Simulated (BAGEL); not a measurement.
**One shape, several levels: singlet C3H4N+**

We compute a comparison of 6 runs (HF/STO-3G, HF/6-31G*, B3LYP/6-31G*, B3LYP/cc-pVDZ, PBE0/cc-pVDZ, RI-MP2/cc-pVDZ) of singlet C3H4N+. 

Program for the calculation: BAGEL 1.2.2.

1 further run of the same task is left out (set aside as unsound or not needed). Runs told in other sessions of the task aren't counted.

**1. The molecule**

C3H4N+ has 8 atoms, charge +1, and is taken as a singlet. SMILES of the parent species: `[CH2]CC#N`. Geometry: relaxed at GFN2-xTB. This is one conformer, not always the lowest. That shape belongs to the parent species and isn't relaxed for this state.

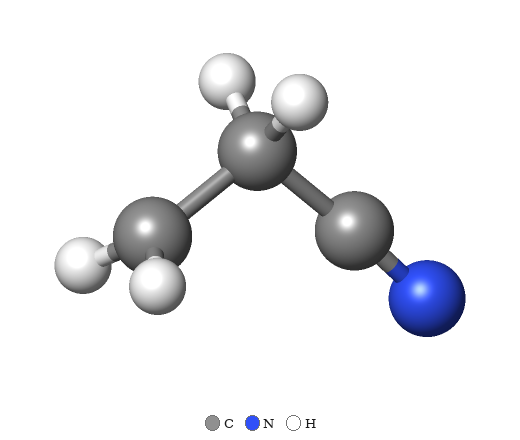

The structure, seen from a chosen angle (carbon grey, nitrogen blue, hydrogen white).

**2. A single-point energy at HF/STO-3G (density fitting with qzvpp-jkfit) (run 1)**

File input.json:

```json
{ "bagel": [

{
  "title": "molecule",
  "basis": "sto-3g",
  "df_basis": "qzvpp-jkfit",
  "angstrom": "true",
  "geometry": [
    { "atom": "C", "xyz": [   -0.590290,    0.669860,    0.649820 ] },
    { "atom": "C", "xyz": [    0.595170,    0.045860,    0.027210 ] },
    { "atom": "C", "xyz": [    0.102370,   -0.953570,   -0.904360 ] },
    { "atom": "N", "xyz": [   -0.348490,   -1.723030,   -1.619730 ] },
    { "atom": "H", "xyz": [   -1.109320,    1.458090,    0.139040 ] },
    { "atom": "H", "xyz": [   -1.069070,    0.194630,    1.482750 ] },
    { "atom": "H", "xyz": [    1.227610,   -0.460560,    0.762830 ] },
    { "atom": "H", "xyz": [    1.192010,    0.768710,   -0.537570 ] }
  ]
},
{
  "title": "hf",
  "charge": 1
},
{
  "title": "print",
  "file": "orbitals.molden",
  "orbitals": "true"
}

]}
```

Started as:

```
$ BAGEL_NUM_THREADS=1 BAGEL input.json > input.out
```

The log of the run:

```text
* using 1 threads per process

  ===============================================================
  ===============================================================

  *** Geometry ***

  { "atom" : "C", "xyz" : [     -1.115486,      1.265852,      1.227982 ] },
  { "atom" : "C", "xyz" : [      1.124708,      0.086663,      0.051419 ] },
  { "atom" : "C", "xyz" : [      0.193451,     -1.801986,     -1.708993 ] },
  { "atom" : "N", "xyz" : [     -0.658551,     -3.256055,     -3.060846 ] },
  { "atom" : "H", "xyz" : [     -2.096311,      2.755391,      0.262748 ] },
  { "atom" : "H", "xyz" : [     -2.020250,      0.367797,      2.801991 ] },
  { "atom" : "H", "xyz" : [      2.319847,     -0.870332,      1.441540 ] },
  { "atom" : "H", "xyz" : [      2.252572,      1.452651,     -1.015860 ] },

  Number of auxiliary basis functions:      374

  Since a DF basis is specified, we compute 2- and 3-index integrals:
    o Being stored without compression. Storage requirement is 0.002 GB

  Number of basis functions:       24
  Number of electrons      :       29

    * METHOD: MOLECULE                             0.08

  *** RHF ***

  === Nuclear Repulsion ===
    97.3659435918

      * DIIS with orbital gradients will be used.

  === RHF iteration (sto-3g) ===
      0       -167.67897704          0.03932791           0.01
      1       -167.74790485          0.03613490           0.01
      2       -167.90746338          0.00372059           0.01
      3       -167.91095888          0.00106227           0.01
      4       -167.91147805          0.00027170           0.01
      5       -167.91150872          0.00006689           0.01
      6       -167.91151040          0.00003203           0.01
      7       -167.91151089          0.00001261           0.01
      8       -167.91151098          0.00000513           0.01
      9       -167.91151099          0.00000190           0.01
     10       -167.91151099          0.00000102           0.00
     11       -167.91151099          0.00000040           0.01
     12       -167.91151099          0.00000011           0.01
     13       -167.91151099          0.00000005           0.01
     14       -167.91151099          0.00000002           0.01
     15       -167.91151099          0.00000001           0.01
    * SCF iteration converged.

    * Permanent dipole moment:
           (    0.326198,    -2.219518,    -2.106429) a.u.

    * METHOD: HF                                   0.14

    * METHOD: PRINT                                0.00

  ===============================================================
```

It took 0.49 s on 1 thread of Arm Neoverse V2, shared host.

**3. A single-point energy at HF/6-31G(d) (density fitting with qzvpp-jkfit, spherical functions) (run 2)**

File input.json:

```json
{ "bagel" : [

{
  "title" : "molecule",
  "basis" : "6-31gs.json",
  "df_basis" : "qzvpp-jkfit",
  "angstrom" : "true",
  "geometry" : [
    { "atom" : "C", "xyz" : [   -0.590290,    0.669860,    0.649820 ] },
    { "atom" : "C", "xyz" : [    0.595170,    0.045860,    0.027210 ] },
    { "atom" : "C", "xyz" : [    0.102370,   -0.953570,   -0.904360 ] },
    { "atom" : "N", "xyz" : [   -0.348490,   -1.723030,   -1.619730 ] },
    { "atom" : "H", "xyz" : [   -1.109320,    1.458090,    0.139040 ] },
    { "atom" : "H", "xyz" : [   -1.069070,    0.194630,    1.482750 ] },
    { "atom" : "H", "xyz" : [    1.227610,   -0.460560,    0.762830 ] },
    { "atom" : "H", "xyz" : [    1.192010,    0.768710,   -0.537570 ] }
  ]
},
{ "title" : "hf", "charge" : 1 },
{ "title" : "print", "file" : "orbitals.molden", "orbitals" : "true" }

]}
```

The basis set 6-31G* is read from a file made from the Basis Set Exchange's data (not shown).

Started as:

```
$ BAGEL_NUM_THREADS=1 BAGEL input.json > input.out
```

The log of the run:

```text
* using 1 threads per process

  ===============================================================
  ===============================================================

  *** Geometry ***

  { "atom" : "C", "xyz" : [     -1.115486,      1.265852,      1.227982 ] },
  { "atom" : "C", "xyz" : [      1.124708,      0.086663,      0.051419 ] },
  { "atom" : "C", "xyz" : [      0.193451,     -1.801986,     -1.708993 ] },
  { "atom" : "N", "xyz" : [     -0.658551,     -3.256055,     -3.060846 ] },
  { "atom" : "H", "xyz" : [     -2.096311,      2.755391,      0.262748 ] },
  { "atom" : "H", "xyz" : [     -2.020250,      0.367797,      2.801991 ] },
  { "atom" : "H", "xyz" : [      2.319847,     -0.870332,      1.441540 ] },
  { "atom" : "H", "xyz" : [      2.252572,      1.452651,     -1.015860 ] },

  Number of auxiliary basis functions:      374

  Since a DF basis is specified, we compute 2- and 3-index integrals:
    o Being stored without compression. Storage requirement is 0.012 GB

  Number of basis functions:       64
  Number of electrons      :       29

    * METHOD: MOLECULE                             0.11

  *** RHF ***

  === Nuclear Repulsion ===
    97.3659435918

      * DIIS with orbital gradients will be used.

  === RHF iteration (6-31gs.json) ===
      0       -169.74272319          0.02759382           0.02
      1       -169.82234815          0.02641961           0.02
      2       -169.99268932          0.00307269           0.02
      3       -169.99761192          0.00103278           0.02
      4       -169.99815709          0.00033186           0.02
      5       -169.99824700          0.00009304           0.02
      6       -169.99825276          0.00003262           0.02
      7       -169.99825373          0.00002013           0.02
      8       -169.99825420          0.00000803           0.02
      9       -169.99825428          0.00000289           0.02
     10       -169.99825429          0.00000116           0.02
     11       -169.99825429          0.00000047           0.02
     12       -169.99825429          0.00000016           0.02
     13       -169.99825429          0.00000005           0.02
     14       -169.99825429          0.00000003           0.02
     15       -169.99825429          0.00000001           0.02
     16       -169.99825429          0.00000001           0.02
    * SCF iteration converged.

    * Permanent dipole moment:
           (    0.188388,    -2.396757,    -2.270739) a.u.

    * METHOD: HF                                   0.37

    * METHOD: PRINT                                0.02

  ===============================================================
```

Run time: 0.75 s. Hardware: 1 thread of Arm Neoverse V2, shared host.

Runs 3 to 5 aren't shown in full; the table further down has their settings and results.

**4. The energy at RI-MP2/cc-pVDZ (density fitting with qzvpp-jkfit) (run 6)**

File job.json:

```json
{ "bagel": [

{
  "title": "molecule",
  "basis": "cc-pvdz.json",
  "df_basis": "qzvpp-jkfit",
  "angstrom": true,
  "geometry": [
    { "atom": "C", "xyz": [   -0.590290,    0.669860,    0.649820 ] },
    { "atom": "C", "xyz": [    0.595170,    0.045860,    0.027210 ] },
    { "atom": "C", "xyz": [    0.102370,   -0.953570,   -0.904360 ] },
    { "atom": "N", "xyz": [   -0.348490,   -1.723030,   -1.619730 ] },
    { "atom": "H", "xyz": [   -1.109320,    1.458090,    0.139040 ] },
    { "atom": "H", "xyz": [   -1.069070,    0.194630,    1.482750 ] },
    { "atom": "H", "xyz": [    1.227610,   -0.460560,    0.762830 ] },
    { "atom": "H", "xyz": [    1.192010,    0.768710,   -0.537570 ] }
  ]
},
{
  "title": "hf",
  "charge": 1
},
{
  "title": "mp2",
  "charge": 1,
  "ncore": 4
}

]}
```

The basis set cc-pVDZ is read from a file made from the Basis Set Exchange's data (not shown).

Started as:

```
$ BAGEL_NUM_THREADS=1 BAGEL job.json > job.out
```

The log of the run:

```text
* using 1 threads per process

  ===============================================================
  ===============================================================

  *** Geometry ***

  { "atom" : "C", "xyz" : [     -1.115486,      1.265852,      1.227982 ] },
  { "atom" : "C", "xyz" : [      1.124708,      0.086663,      0.051419 ] },
  { "atom" : "C", "xyz" : [      0.193451,     -1.801986,     -1.708993 ] },
  { "atom" : "N", "xyz" : [     -0.658551,     -3.256055,     -3.060846 ] },
  { "atom" : "H", "xyz" : [     -2.096311,      2.755391,      0.262748 ] },
  { "atom" : "H", "xyz" : [     -2.020250,      0.367797,      2.801991 ] },
  { "atom" : "H", "xyz" : [      2.319847,     -0.870332,      1.441540 ] },
  { "atom" : "H", "xyz" : [      2.252572,      1.452651,     -1.015860 ] },

  Number of auxiliary basis functions:      374

  Since a DF basis is specified, we compute 2- and 3-index integrals:
    o Being stored without compression. Storage requirement is 0.017 GB

  Number of basis functions:       76
  Number of electrons      :       29

    * METHOD: MOLECULE                             0.12

  *** RHF ***

  === Nuclear Repulsion ===
    97.3659435918

      * DIIS with orbital gradients will be used.

  === RHF iteration (cc-pvdz.json) ===
      0       -169.78767030          0.01931310           0.03
      1       -169.87823526          0.01822481           0.03
      2       -170.00758288          0.00252600           0.03
      3       -170.01256517          0.00083056           0.03
      4       -170.01310719          0.00024528           0.03
      5       -170.01318409          0.00006570           0.03
      6       -170.01318947          0.00002432           0.03
      7       -170.01319019          0.00001553           0.03
      8       -170.01319053          0.00000740           0.03
      9       -170.01319062          0.00000291           0.03
     10       -170.01319063          0.00000119           0.03
     11       -170.01319064          0.00000045           0.03
     12       -170.01319064          0.00000016           0.03
     13       -170.01319064          0.00000007           0.03
     14       -170.01319064          0.00000004           0.03
     15       -170.01319064          0.00000002           0.03
     16       -170.01319064          0.00000001           0.03
     17       -170.01319064          0.00000000           0.03
    * SCF iteration converged.

    * Permanent dipole moment:
           (    0.169109,    -2.383444,    -2.257572) a.u.

    * METHOD: HF                                   0.59

  *** RHF ***

  === Nuclear Repulsion ===
    97.3659435918

      * DIIS with orbital gradients will be used.

  === RHF iteration (cc-pvdz.json) ===
      0       -170.01319064          0.00000000           0.02
    * SCF iteration converged.

    * Permanent dipole moment:
           (    0.169109,    -2.383444,    -2.257572) a.u.

  === DF-MP2 calculation ===

    * freezing 4 orbitals
    * 3-index integral transformation done
    * assembly done

      MP2 correlation energy:   -0.5139289199      0.02

      MP2 total energy:       -170.5271195568

    * METHOD: MP2                                  0.10

  ===============================================================
```

Wall time 1.1 s (1 thread of Arm Neoverse V2, shared host).

**5. Overview of the runs**

| run | level | frozen core orbitals | energy (Eh) | HOMO energy (eV) | LUMO energy (eV) | HOMO–LUMO gap (eV) | wall time |
| --- | --- | --- | --- | --- | --- | --- | --- |
| 1 | HF/STO-3G (density fitting with qzvpp-jkfit) | – | -167.911511 | -17.28 | -6.02 | 11.27 | 0.49 s |
| 2 | HF/6-31G* (density fitting with qzvpp-jkfit, spherical functions) | – | -169.998254 | -18.13 | -7.20 | 10.93 | 0.75 s |
| 3 | B3LYP/6-31G* (density fitting with qzvpp-jkfit, spherical functions) | – | -171.044546 | -15.05 | -11.97 | 3.08 | 4.8 s |
| 4 | B3LYP/cc-pVDZ (density fitting with qzvpp-jkfit) | – | -171.055111 | -15.09 | -12.02 | 3.07 | 7.8 s |
| 5 | PBE0/cc-pVDZ (density fitting with qzvpp-jkfit) | – | -170.844937 | -15.35 | -11.82 | 3.53 | 6 s |
| 6 | RI-MP2/cc-pVDZ (density fitting with qzvpp-jkfit) | 4 | -170.527120 | – | – | – | 1.1 s |

**6. Results**

```
                                          quantity          value
                               run 6: total energy  -170.52712 Eh
run 6: correlation energy (4 core orbitals frozen)     -513.9 mEh
```

Over runs 1, 2, 3, 4, 5 the HOMO–LUMO gap runs from 3.07 eV (B3LYP/cc-pVDZ) to 11.27 eV (HF/STO-3G). The two ends differ in method and basis. Totals of different functionals can't be ranked against each other. In run 1 the basis is minimal, so the values are rough. All runs together took 21 s, the longest 7.8 s.
